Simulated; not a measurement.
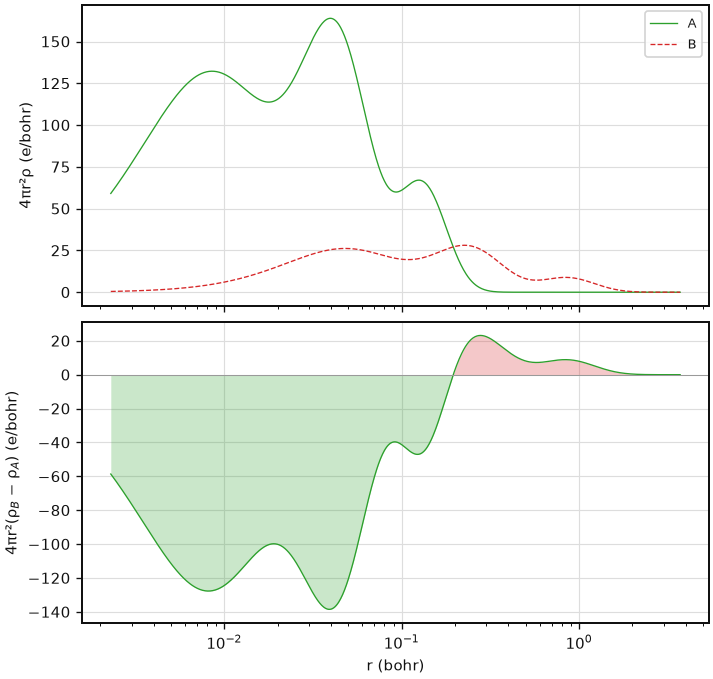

Two nuclei with the same 17 electrons, [Ne] 3s2 3p5 (high spin), were computed: Ti⁵⁺; U⁷⁵⁺. Method: scalar-relativistic Kohn-Sham, r2SCAN, spin-polarised, spherical densities, finite nucleus; computed with the in-house radial solver.

The plot shows both radial densities and the radial density of run B less that of run A; on the logarithmic r axis, areas aren't charges.

Which run is A and which is B? Where does the charge move?

Answer. A is U⁷⁵⁺; B is Ti⁵⁺. B holds 12 electrons more than A where the difference is positive (most at r = 0.28 bohr) and 12 electrons fewer where it is negative (most at r = 0.039 bohr), with no net change. The larger nuclear charge draws every shell in.

Time and hardware: two timed runs behind this took 0.1 s of wall time each, on one thread of Arm Neoverse V2. The hosts were shared with other jobs, which can slow a run.
